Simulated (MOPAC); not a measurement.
# Run report: AlH2ClO, frequency calculation

AlH2ClO, SMILES [OH][AlH][Cl], computed with PM6-D3, closed shell, dispersion D3 (MOPAC 23.2.5).

The geometry was optimised with PM6-D3.

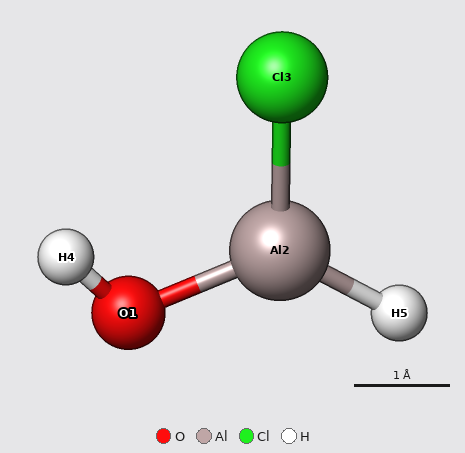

Figure 1. The structure (ball-and-stick view, seen at a tilt; atoms are numbered from 1 in the order of the input). Sticks mark near contacts.

## Input (calc.mop)
```
PM6-D3 FORCE THERMO(200,600,200) AUX(PRECISION=6) T=10M THREADS=1
job AlClH2O

O     -1.106127 +1     0.328343 +1    -0.508651 +1
Al     0.485956 +1     0.257655 +1     0.152462 +1
Cl     1.022843 +1    -1.705784 +1     0.626553 +1
H     -1.521779 +1    -0.574375 +1    -0.561897 +1
H      1.408089 +1     1.478770 +1     0.371793 +1
```

Machine: 1 thread of Arm Neoverse N1, 16 GiB of memory available, shared host.

Command:
```bash
mopac calc.mop
```

## Output
```
MOPAC v23.2.5
PM6-D3 CALCULATION RESULTS

 *  PM6-D3     - CORRECT DISPERSION USING D3 METHOD
 *  FORCE      - FORCE CALCULATION SPECIFIED
 *  THREADS=1  - MULTI-THREADING NOT USED
 *  AUX        - OUTPUT AUXILIARY INFORMATION
 *  THERMO     - THERMODYNAMIC QUANTITIES TO BE CALCULATED
PM6-D3 FORCE THERMO(200,600,200) AUX(PRECISION=6) T=10M THREADS=1
 job AlClH2O

   ATOM   CHEMICAL          X               Y               Z
  NUMBER   SYMBOL      (ANGSTROMS)     (ANGSTROMS)     (ANGSTROMS)

     1       O         -1.10612700  *   0.32834300  *  -0.50865100  *
     2      Al          0.48595600  *   0.25765500  *   0.15246200  *
     3      Cl          1.02284300  *  -1.70578400  *   0.62655300  *
     4       H         -1.52177900  *  -0.57437500  *  -0.56189700  *
     5       H          1.40808900  *   1.47877000  *   0.37179300  *

          CARTESIAN COORDINATES

    NO.       ATOM           X           Y           Z

     1         O         -1.1061      0.3283     -0.5087
     2        Al          0.4860      0.2577      0.1525
     3        Cl          1.0228     -1.7058      0.6266
     4         H         -1.5218     -0.5744     -0.5619
     5         H          1.4081      1.4788      0.3718

           Empirical Formula: H2 O Al Cl  =     5 atoms

      MOLECULAR POINT GROUP   :   Cs

      RHF CALCULATION, NO. OF DOUBLY OCCUPIED LEVELS = 9

          HEAT OF FORMATION =     -92.094066 KCALS/MOLE

          CARTESIAN COORDINATE DERIVATIVES

   NUMBER  ATOM         X            Y            Z

     1       O     -0.031262     0.010436     0.002353
     2      Al      0.004086     0.008690    -0.006571
     3      Cl      0.000544     0.008206     0.001789
     4       H      0.016499    -0.013221    -0.000187
     5       H      0.010134    -0.014112     0.002615

 DIPOLE           X         Y         Z       TOTAL
 POINT-CHG.     0.323    -1.765    -0.000     1.794
 HYBRID        -0.223     0.802    -0.000     0.832
 SUM            0.100    -0.963    -0.000     0.968

          GRADIENT NORM =   0.04532

          MOLECULAR WEIGHT =   80.45

          ROTATIONAL CONSTANTS IN CM(-1)

          A =    0.68134799   B =    0.13305785   C =    0.11131882

           PRINCIPAL MOMENTS OF INERTIA IN UNITS OF 10**(-40)*GRAM-CM**2

          A =       41.0844   B =      210.3803   C =      251.4647

          ORIENTATION OF MOLECULE IN FORCE CALCULATION

    NO.       ATOM         X         Y         Z

     1          O      -1.7009   -0.8541   -0.0000
     2         Al       0.0244   -0.8541   -0.0000
     3         Cl       0.7819    1.0938   -0.0000
     4          H      -2.0679    0.0710   -0.0001
     5          H       0.9093   -2.1216    0.0002

    FIRST DERIVATIVES WILL BE USED IN THE CALCULATION OF SECOND DERIVATIVES

          ESTIMATED TIME TO COMPLETE CALCULATION =        0.23 SECONDS

    FOR POINT-GROUP Cs   THERE ARE   2 UNIQUE SYMMETRY FUNCTIONS.

 STEP:   1 TIME =     0.01 SECS, INTEGRAL =      0.01 TIME LEFT:    599.98
 STEP:   2 TIME =     0.01 SECS, INTEGRAL =      0.02 TIME LEFT:    599.98
 STEP:   3 TIME =     0.01 SECS, INTEGRAL =      0.02 TIME LEFT:    599.97
 STEP:   4 TIME =     0.01 SECS, INTEGRAL =      0.03 TIME LEFT:    599.96
 STEP:   5 TIME =     0.01 SECS, INTEGRAL =      0.04 TIME LEFT:    599.95
 STEP:   6 TIME =     0.00 SECS, INTEGRAL =      0.04 TIME LEFT:    599.95
 STEP:   7 TIME =     0.00 SECS, INTEGRAL =      0.04 TIME LEFT:    599.95
 STEP:   8 TIME =     0.00 SECS, INTEGRAL =      0.04 TIME LEFT:    599.95
 STEP:   9 TIME =     0.01 SECS, INTEGRAL =      0.05 TIME LEFT:    599.95
 STEP:  10 TIME =     0.01 SECS, INTEGRAL =      0.05 TIME LEFT:    599.94
 STEP:  11 TIME =     0.01 SECS, INTEGRAL =      0.06 TIME LEFT:    599.93
 STEP:  12 TIME =     0.01 SECS, INTEGRAL =      0.07 TIME LEFT:    599.92
 STEP:  13 TIME =     0.01 SECS, INTEGRAL =      0.08 TIME LEFT:    599.91
 STEP:  14 TIME =     0.01 SECS, INTEGRAL =      0.09 TIME LEFT:    599.91
 STEP:  15 TIME =     0.01 SECS, INTEGRAL =      0.09 TIME LEFT:    599.90

(To convert to Hartree/Bohr^2, multiply by (10^(-21) x N x a0^2)/(4.184 x 627.51) =  0.0642)

           FORCE MATRIX IN MILLIDYNES/ANGSTROM

                  O  1      Al  2      Cl  3       H  4       H  5
 ------------------------------------------------------------------
     O    1   7.118575
    Al    2   5.022465   9.809272
    Cl    3   0.472279   3.516094   3.970851
     H    4   3.168568   0.953440   0.068669   3.744938
     H    5   0.243590   3.842131   0.224672   0.072378   3.989335

          HEAT OF FORMATION =     -92.094066 KCALS/MOLE

          ZERO POINT ENERGY      13.854 KCAL/MOL

           NORMAL COORDINATE ANALYSIS (Total motion = 1 Angstrom)

   Root No.       1         2         3         4         5         6         7         8

                 1 A'      1 A"      2 A"      2 A'      3 A'      4 A'      5 A'      6 A'

                 178.3     408.8     541.5     617.6     647.3     967.5    1150.2    2543.7

           1    0.0814    0.0000   -0.0000   -0.0303   -0.0248    0.3891   -0.0269    0.0195
           2    0.2095   -0.0000    0.0000    0.0071   -0.0183   -0.0079   -0.0600   -0.0405
           3   -0.0000   -0.0707    0.0072   -0.0000    0.0000    0.0000    0.0000   -0.0000
           4    0.0815   -0.0000    0.0000   -0.0442   -0.0051   -0.2293   -0.0063    0.0025
           5   -0.0973    0.0000   -0.0000   -0.0891   -0.1037   -0.0007    0.0264    0.0012
           6    0.0000    0.0407   -0.0499    0.0000    0.0000   -0.0000   -0.0000    0.0000
           7   -0.1074    0.0000   -0.0000    0.0279    0.0310    0.0002   -0.0006   -0.0002
           8   -0.0251   -0.0000    0.0000    0.0523    0.1016    0.0043   -0.0029   -0.0003
           9   -0.0000   -0.0128    0.0082    0.0000   -0.0000    0.0000   -0.0000   -0.0000
          10    0.2777   -0.0000   -0.0000    0.1167   -0.0070    0.1635    0.7079   -0.4312
          11    0.2941    0.0000    0.0000    0.0957   -0.0210   -0.0341    0.3846    0.7192
          12    0.0000    0.6794    0.2851   -0.0000    0.0000   -0.0000    0.0000   -0.0000
          13    0.0262    0.0000   -0.0000    0.5661   -0.5534   -0.2085   -0.0915    0.0607
          14   -0.1308   -0.0000    0.0000    0.3380   -0.4868    0.0272   -0.0364   -0.0957
          15   -0.0000   -0.1964    0.6497    0.0000   -0.0000    0.0000   -0.0000    0.0000

   Root No.       9

                 7 A'

                2636.5

           1    0.0014
           2   -0.0059
           3    0.0000
           4    0.0193
           5   -0.0261
           6   -0.0000
           7    0.0002
           8   -0.0000
           9    0.0000
          10   -0.0551
          11    0.0945
          12    0.0000
          13   -0.4887
          14    0.6979
          15   -0.0000

           MASS-WEIGHTED COORDINATE ANALYSIS (NORMAL COORDINATES)

   Root No.       1         2         3         4         5         6         7         8

                 1 A'      1 A"      2 A"      2 A'      3 A'      4 A'      5 A'      6 A'

                 178.3     408.8     541.5     617.6     647.3     967.5    1150.2    2543.7

           1    0.2390    0.0000   -0.0000   -0.1299   -0.0886    0.7866   -0.1238    0.0900
           2    0.6148   -0.0000    0.0000    0.0304   -0.0654   -0.0160   -0.2766   -0.1865
           3   -0.0000   -0.3550    0.0377   -0.0000    0.0000    0.0000    0.0000   -0.0000
           4    0.3107   -0.0000    0.0000   -0.2462   -0.0238   -0.6019   -0.0378    0.0150
           5   -0.3709    0.0000   -0.0000   -0.4970   -0.4809   -0.0019    0.1579    0.0069
           6    0.0000    0.2655   -0.3410    0.0000    0.0000   -0.0000   -0.0000    0.0000
           7   -0.4694    0.0000   -0.0000    0.1780    0.1650    0.0005   -0.0041   -0.0014
           8   -0.1097   -0.0000    0.0000    0.3343    0.5402    0.0130   -0.0199   -0.0023
           9   -0.0000   -0.0957    0.0640    0.0000   -0.0000    0.0000   -0.0000   -0.0000
          10    0.2046   -0.0000   -0.0000    0.1257   -0.0063    0.0829    0.8188   -0.4984
          11    0.2166    0.0000    0.0000    0.1031   -0.0188   -0.0173    0.4449    0.8314
          12    0.0000    0.8562    0.3766   -0.0000    0.0000   -0.0000    0.0000   -0.0000
          13    0.0193    0.0000   -0.0000    0.6100   -0.4962   -0.1058   -0.1058    0.0701
          14   -0.0964   -0.0000    0.0000    0.3642   -0.4364    0.0138   -0.0421   -0.1106
          15   -0.0000   -0.2475    0.8581    0.0000   -0.0000    0.0000   -0.0000    0.0000

   Root No.       9

                 7 A'

                2636.5

           1    0.0063
           2   -0.0267
           3    0.0000
           4    0.1140
           5   -0.1540
           6   -0.0000
           7    0.0011
           8   -0.0003
           9    0.0000
          10   -0.0629
          11    0.1079
          12    0.0000
          13   -0.5582
          14    0.7971
          15   -0.0000

          DESCRIPTION OF VIBRATIONS

 VIBRATION          1    1A'         ATOM PAIR     ENERGY CONTRIBUTION    RADIAL
 FREQUENCY           178.34         O 1 -- Al2         +49.3% (259.8%)      0.5%
 TRANSITION DIPOLE   1.0328         Al2 -- Cl3         +24.2% (182.0%)      0.2%
 TRAVEL (Ang.)       0.2425         Al2 -- H 5         +14.5% (141.0%)     95.8%
 REDUCED MASS        6.4298         O 1 -- H 4         +12.0% (128.3%)     80.0%
 EFFECTIVE MASS     93.6685
 FORCE CONSTANT      0.1205

 VIBRATION          2    1A"         ATOM PAIR     ENERGY CONTRIBUTION    RADIAL
 FREQUENCY           408.77         O 1 -- H 4         +77.8% ( 95.2%)      0.0%
 TRANSITION DIPOLE   1.3508         Al2 -- H 5         +15.3% ( 42.2%)      0.0%
 TRAVEL (Ang.)       0.4197         O 1 -- Al2          +4.9% ( 24.0%)      0.0%
 REDUCED MASS        0.9366         Al2 -- Cl3          +1.9% ( 15.1%)      0.0%
 EFFECTIVE MASS      3.3173
 FORCE CONSTANT      0.0922

 VIBRATION          3    2A"         ATOM PAIR     ENERGY CONTRIBUTION    RADIAL
 FREQUENCY           541.47         Al2 -- H 5         +87.2% ( 88.3%)      0.0%
 TRANSITION DIPOLE   0.3370         O 1 -- H 4          +8.4% ( 27.4%)      0.0%
 TRAVEL (Ang.)       0.3655         O 1 -- Al2          +2.2% ( 14.1%)      0.0%
 REDUCED MASS        0.9323         Al2 -- Cl3          +2.2% ( 14.1%)      0.0%
 EFFECTIVE MASS      2.4089
 FORCE CONSTANT      0.1610

 VIBRATION          4    2A'         ATOM PAIR     ENERGY CONTRIBUTION    RADIAL
 FREQUENCY           617.60         Al2 -- H 5         +47.1% ( 90.0%)      3.2%
 TRANSITION DIPOLE   1.7174         Al2 -- Cl3         +32.2% ( 74.4%)     99.0%
 TRAVEL (Ang.)       0.1755         O 1 -- Al2         +14.3% ( 49.6%)      4.6%
 REDUCED MASS        3.5447         O 1 -- H 4          +6.4% ( 33.1%)      1.0%
 EFFECTIVE MASS     15.6106
 FORCE CONSTANT      0.7966

 VIBRATION          5    3A'         ATOM PAIR     ENERGY CONTRIBUTION    RADIAL
 FREQUENCY           647.26         Al2 -- Cl3         +45.0% ( 77.6%)     96.5%
 TRANSITION DIPOLE   0.6799         Al2 -- H 5         +37.6% ( 70.9%)     41.8%
 TRAVEL (Ang.)       0.1408         O 1 -- Al2         +16.4% ( 46.9%)      2.4%
 REDUCED MASS        5.2525         O 1 -- H 4          +1.0% ( 11.4%)      1.9%
 EFFECTIVE MASS     18.6904
 FORCE CONSTANT      1.2965

 VIBRATION          6    4A'         ATOM PAIR     ENERGY CONTRIBUTION    RADIAL
 FREQUENCY           967.48         O 1 -- Al2         +58.5% (101.5%)    100.0%
 TRANSITION DIPOLE   4.9114         O 1 -- H 4         +22.9% ( 63.5%)     13.5%
 TRAVEL (Ang.)       0.0849         Al2 -- Cl3         +10.1% ( 42.2%)     14.9%
 REDUCED MASS        9.6716         Al2 -- H 5          +8.5% ( 38.7%)     29.8%
 EFFECTIVE MASS     20.0376
 FORCE CONSTANT      5.3338

 VIBRATION          7    5A'         ATOM PAIR     ENERGY CONTRIBUTION    RADIAL
 FREQUENCY          1150.17         O 1 -- H 4         +94.9% ( 96.4%)      7.4%
 TRANSITION DIPOLE   0.8250         O 1 -- Al2          +3.2% ( 17.8%)      3.8%
 TRAVEL (Ang.)       0.2533         Al2 -- Cl3          +1.0% (  9.8%)     72.0%
 REDUCED MASS        0.9140         Al2 -- H 5          +0.9% (  9.4%)     35.0%
 EFFECTIVE MASS      2.1591
 FORCE CONSTANT      0.7124

 VIBRATION          8    6A'         ATOM PAIR     ENERGY CONTRIBUTION    RADIAL
 FREQUENCY          2543.70         O 1 -- H 4         +98.0% ( 99.1%)     97.9%
 TRANSITION DIPOLE   1.4004         Al2 -- H 5          +1.8% ( 13.3%)     97.1%
 TRAVEL (Ang.)       0.1698         O 1 -- Al2          +0.3% (  5.4%)     13.1%
 REDUCED MASS        0.9197
 EFFECTIVE MASS      1.2943
 FORCE CONSTANT      3.5062

 VIBRATION          9    7A'         ATOM PAIR     ENERGY CONTRIBUTION    RADIAL
 FREQUENCY          2636.53         Al2 -- H 5         +98.0% ( 99.1%)    100.0%
 TRANSITION DIPOLE   0.1592         O 1 -- H 4          +1.5% ( 12.3%)     99.1%
 TRAVEL (Ang.)       0.1649         Al2 -- Cl3          +0.3% (  5.1%)     28.8%
 REDUCED MASS        0.9404         O 1 -- Al2          +0.3% (  5.0%)     41.7%
 EFFECTIVE MASS      1.3660
 FORCE CONSTANT      3.8513

      SYMMETRY NUMBER FOR POINT-GROUP Cs  =  1

          SYSTEM IS A GROUND STATE

 job AlClH2O

          MOLECULE IS NOT LINEAR

          THERE ARE  9 GENUINE VIBRATIONS IN THIS SYSTEM
          THIS THERMODYNAMICS CALCULATION IS LIMITED TO
          MOLECULES WHICH HAVE NO INTERNAL ROTATIONS

                    CALCULATED THERMODYNAMIC PROPERTIES
                                          *
   TEMP. (K)   PARTITION FUNCTION   H.O.F.    ENTHALPY  HEAT CAPACITY ENTROPY
                                   KCAL/MOL   CAL/MOLE    CAL/K/MOL  CAL/K/MOL

 298.00  VIB.     0.2424D+01                   902.6517     7.0596     4.7884
         ROT.     0.5259D+05                   888.2803     2.9808    24.5824
         INT.     0.1275D+06                  1790.9320    10.0404    29.3707
         TRA.     0.6976D+27                  1480.4672     4.9680    39.0673
         TOT.                      -92.094    3271.3991    15.0084    68.4381

 200.00  VIB.     0.1525D+01                   335.1340     4.4026     2.5144
         ROT.     0.2892D+05                   596.1613     2.9808    23.3937
         INT.     0.4410D+05                   931.2952     7.3834    25.9081
         TRA.     0.3836D+27                   993.6021     4.9680    37.0862
         TOT.                      -93.441    1924.8974    12.3514    62.9943

 400.00  VIB.     0.4169D+01                  1730.6355     9.0561     7.1635
         ROT.     0.8179D+05                  1192.3226     2.9808    25.4598
         INT.     0.3409D+06                  2922.9581    12.0369    32.6233
         TRA.     0.1085D+28                  1987.2043     4.9680    40.5298
         TOT.                      -90.455    4910.1623    17.0049    73.1531

 600.00  VIB.     0.1235D+02                  3809.7786    11.5107    11.3452
         ROT.     0.1503D+06                  1788.4838     2.9808    26.6684
         INT.     0.1856D+07                  5598.2624    14.4915    38.0136
         TRA.     0.1993D+28                  2980.8064     4.9680    42.5441
         TOT.                      -86.786    8579.0688    19.4596    80.5577

   *: NOTE: HEATS OF FORMATION ARE RELATIVE TO THE
            ELEMENTS IN THEIR STANDARD STATE AT 298K
              (=  Standard Enthalpy of Formation).

            Hvib:  Zero-point energy is not included.
                   frequencies of less than zero cm-1 are not included.
            Hrot = (3/2)RT
            Htra = (3/2)RT + pV = (5/2)RT

            Heat capacity is Cp, not Cv

           FORCE CONSTANT IN CARTESIAN COORDINATES (Millidynes/A)

    ATOM   CHEMICAL       X               Y               Z
   NUMBER   SYMBOL  FORCE CONSTANT  FORCE CONSTANT  FORCE CONSTANT

      1       O        6.256597        3.258980        0.203169
      2      Al        7.298514        6.257886        0.727603
      3      Cl        0.637624        3.467464        0.058280
      4       H        1.505843        2.863126        0.097405
      5       H        1.465478        2.748899        0.134539

 *                    *
 * JOB ENDED NORMALLY *
 *                    *

 TOTAL JOB TIME:             0.15 SECONDS

 == MOPAC DONE ==
```

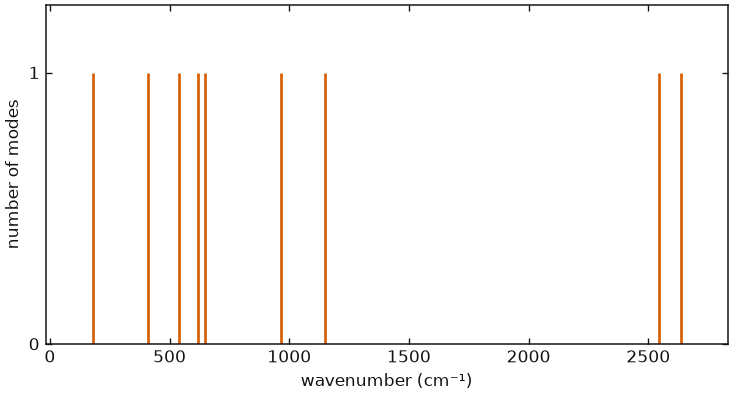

Figure 2. Harmonic vibrational wavenumbers from the force constants; neighbouring modes closer than 11 cm⁻¹ are counted in one stick. 9 modes from 178 to 2637 cm⁻¹, none imaginary.

## Summary

| quantity | value |
| --- | --- |
| outcome | converged |
| heat of formation | −92.09 kcal/mol |
| basis functions | 24 |
| zero-point energy | 0.022078 hartree |
| wavenumbers, lowest and highest | 178 and 2637 cm⁻¹ |
| peak memory | 0.081 GiB |

## Notes

MOPAC's energies along a path are heats of formation.
